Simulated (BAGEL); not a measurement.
**BSiH5 (boranylsilane) at PBE0/def2-TZVP (density fitting with qzvpp-jkfit)**

Aim: the energy change on altering one bond length of BSiH5 (boranylsilane) at PBE0/def2-TZVP (density fitting with qzvpp-jkfit), from 2 runs. 

Program for the calculation: BAGEL 1.2.2.

20 further runs of the same task are left out: 20 set aside as unsound or not needed.

### 1 The structure to begin with

The species is BSiH5 (7 atoms), meant as a singlet with charge 0. SMILES: `B[SiH3]`. Geometry: relaxed at PBE0-D4/def2-TZVP.

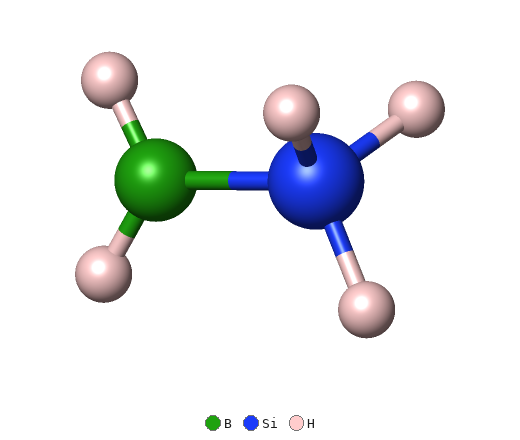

The structure, seen from a chosen angle (boron green, silicon blue, hydrogen pink).

### 2 The energy at PBE0/def2-TZVP (density fitting with qzvpp-jkfit)

The input, input.json:

```json
{ "bagel" : [

{
  "title" : "molecule",
  "basis" : "def2-tzvp.json",
  "df_basis" : "qzvpp-jkfit",
  "angstrom" : "true",
  "geometry" : [
    { "atom" : "B", "xyz" : [      -0.043200,      -1.189000,       0.204300 ] },
    { "atom" : "Si", "xyz" : [       0.089100,       0.785300,      -0.148500 ] },
    { "atom" : "H", "xyz" : [      -1.126000,      -1.690600,       0.290100 ] },
    { "atom" : "H", "xyz" : [       0.906400,      -1.902500,       0.335400 ] },
    { "atom" : "H", "xyz" : [      -0.616000,       1.093400,      -1.427200 ] },
    { "atom" : "H", "xyz" : [      -0.623600,       1.516700,       0.939600 ] },
    { "atom" : "H", "xyz" : [       1.474500,       1.318800,      -0.239500 ] }
  ]
},

{
  "title" : "ks",
  "xc_func" : "pbe0"
},

{
  "title" : "print",
  "file" : "orbitals.molden",
  "orbitals" : "true"
}

]}
```

The basis set def2-TZVP is read from a file made from the Basis Set Exchange's data (not shown).

On the command line:

```sh
BAGEL_NUM_THREADS=1 BAGEL input.json > input.out
```

The log of the run:

```text
* using 1 threads per process

  ===============================================================
  ===============================================================

  *** Geometry ***

  { "atom" : "B", "xyz" : [     -0.081636,     -2.246884,      0.386071 ] },
  { "atom" : "Si", "xyz" : [      0.168375,      1.484002,     -0.280624 ] },
  { "atom" : "H", "xyz" : [     -2.127832,     -3.194771,      0.548210 ] },
  { "atom" : "H", "xyz" : [      1.712848,     -3.595204,      0.633814 ] },
  { "atom" : "H", "xyz" : [     -1.164071,      2.066227,     -2.697017 ] },
  { "atom" : "H", "xyz" : [     -1.178433,      2.866148,      1.775587 ] },
  { "atom" : "H", "xyz" : [      2.786401,      2.492171,     -0.452589 ] },

  Number of auxiliary basis functions:      293

  Since a DF basis is specified, we compute 2- and 3-index integrals:
    o Being stored without compression. Storage requirement is 0.023 GB

  Number of basis functions:       98
  Number of electrons      :       24

    * METHOD: MOLECULE                             0.16

  *** Kohn-Sham DFT ***

    * Removing 10345 points whose weight is below 1.00e-10
    * Grid points: 93997

  === Nuclear Repulsion ===
    47.5644489367

       - DIIS with orbital gradients will be used.

  === KS iteration (pbe0 / def2-tzvp.json) ===
      0       -253.99727909          0.15064565           0.38
      1       -196.79475503          0.16565243           0.49
      2       -236.29486252          0.16330825           0.50
      3       -309.51177639          0.08487107           0.49
      4       -315.67350166          0.06760124           0.50
      5       -316.91656582          0.02297527           0.49
      6       -317.02482381          0.01611166           0.50
      7       -317.13426501          0.00407055           0.47
      8       -317.14049883          0.00072525           0.52
      9       -317.14070979          0.00015907           0.44
     10       -317.14071817          0.00002143           0.36
     11       -317.14071836          0.00000431           0.35
     12       -317.14071837          0.00000082           0.35
     13       -317.14071837          0.00000027           0.35
     14       -317.14071837          0.00000012           0.42
     15       -317.14071837          0.00000002           0.47
     16       -317.14071837          0.00000001           0.42
    * SCF iteration converged.

    * Permanent dipole moment:
           (   -0.006484,     0.143119,    -0.025696) a.u.

    * METHOD: KS                                   8.22

    * METHOD: PRINT                                0.03

  ===============================================================
```

Run time: 9 s. Hardware: 1 thread of Intel Xeon Platinum 8488C (Sapphire Rapids), shared host; peak memory 0.41 GiB.

### 3 The distorted shape, same level

The input, dft.json:

```json
{ "bagel": [

{
  "title": "molecule",
  "basis": "def2-tzvp.json",
  "df_basis": "qzvpp-jkfit",
  "angstrom": true,
  "geometry": [
    { "atom": "B", "xyz": [      -0.251045,      -1.269038,       0.217952 ] },
    { "atom": "Si", "xyz": [      -0.118745,       0.705262,      -0.134848 ] },
    { "atom": "H", "xyz": [      -1.333845,      -1.770638,       0.303752 ] },
    { "atom": "H", "xyz": [       0.698555,      -1.982538,       0.349052 ] },
    { "atom": "H", "xyz": [      -0.823845,       1.013362,      -1.413548 ] },
    { "atom": "H", "xyz": [      -0.831445,       1.436662,       0.953252 ] },
    { "atom": "H", "xyz": [       1.474500,       1.318800,      -0.239500 ] }
  ]
},

{ "title": "ks", "xc_func": "pbe0" },

{ "title": "print", "file": "orbitals.molden", "orbitals": true }

]}
```

The basis set def2-TZVP is read from a file made from the Basis Set Exchange's data (not shown).

On the command line:

```sh
BAGEL_NUM_THREADS=1 BAGEL dft.json > dft.out
```

The log of the run:

```text
* using 1 threads per process

  ===============================================================
  ===============================================================

  *** Geometry ***

  { "atom" : "B", "xyz" : [     -0.474406,     -2.398134,      0.411870 ] },
  { "atom" : "Si", "xyz" : [     -0.224396,      1.332752,     -0.254826 ] },
  { "atom" : "H", "xyz" : [     -2.520602,     -3.346021,      0.574008 ] },
  { "atom" : "H", "xyz" : [      1.320078,     -3.746454,      0.659613 ] },
  { "atom" : "H", "xyz" : [     -1.556841,      1.914977,     -2.671219 ] },
  { "atom" : "H", "xyz" : [     -1.571203,      2.714898,      1.801385 ] },
  { "atom" : "H", "xyz" : [      2.786401,      2.492171,     -0.452589 ] },

  Number of auxiliary basis functions:      293

  Since a DF basis is specified, we compute 2- and 3-index integrals:
    o Being stored without compression. Storage requirement is 0.023 GB

  Number of basis functions:       98
  Number of electrons      :       24

    * METHOD: MOLECULE                             0.12

  *** Kohn-Sham DFT ***

    * Removing 10148 points whose weight is below 1.00e-10
    * Grid points: 94194

  === Nuclear Repulsion ===
    46.8209918261

       - DIIS with orbital gradients will be used.

  === KS iteration (pbe0 / def2-tzvp.json) ===
      0       -253.75641832          0.14868950           0.38
      1       -197.29013164          0.16526938           0.38
      2       -236.38959370          0.16019703           0.45
      3       -310.19621341          0.08175994           0.42
      4       -315.25678322          0.07439068           0.39
      5       -316.97800513          0.01880716           0.43
      6       -317.05842677          0.01228520           0.52
      7       -317.12403088          0.00334921           0.36
      8       -317.12833774          0.00100085           0.35
      9       -317.12879125          0.00010200           0.44
     10       -317.12879464          0.00002039           0.36
     11       -317.12879477          0.00000522           0.34
     12       -317.12879478          0.00000054           0.35
     13       -317.12879478          0.00000017           0.35
     14       -317.12879478          0.00000004           0.34
     15       -317.12879478          0.00000002           0.35
     16       -317.12879478          0.00000000           0.37
    * SCF iteration converged.

    * Permanent dipole moment:
           (    0.114800,     0.205252,    -0.036414) a.u.

    * METHOD: KS                                   7.22

    * METHOD: PRINT                                0.02

  ===============================================================
```

It took 7.8 s on 1 thread of Intel Xeon Platinum 8488C (Sapphire Rapids), shared host; peak memory 0.41 GiB.

### 4 Outcome

Level: PBE0/def2-TZVP (density fitting with qzvpp-jkfit).

```
                                                          quantity          value
                                         first shape: total energy  -317.14072 Eh
                                        first shape: dipole moment         0.37 D
                                          first shape: HOMO energy       -8.47 eV
                                          first shape: LUMO energy       -2.48 eV
                                        first shape: HOMO–LUMO gap        5.99 eV
                                     distorted shape: total energy  -317.12879 Eh
                                    distorted shape: dipole moment         0.60 D
                                      distorted shape: HOMO energy       -8.50 eV
                                      distorted shape: LUMO energy       -2.55 eV
                                    distorted shape: HOMO–LUMO gap        5.95 eV
energy change with the Si2–H7 bond stretched from 1.487 to 1.711 Å       0.324 eV
```

With the Si2–H7 bond stretched from 1.487 to 1.711 Å the energy rises by 0.32 eV (31.3 kJ/mol).
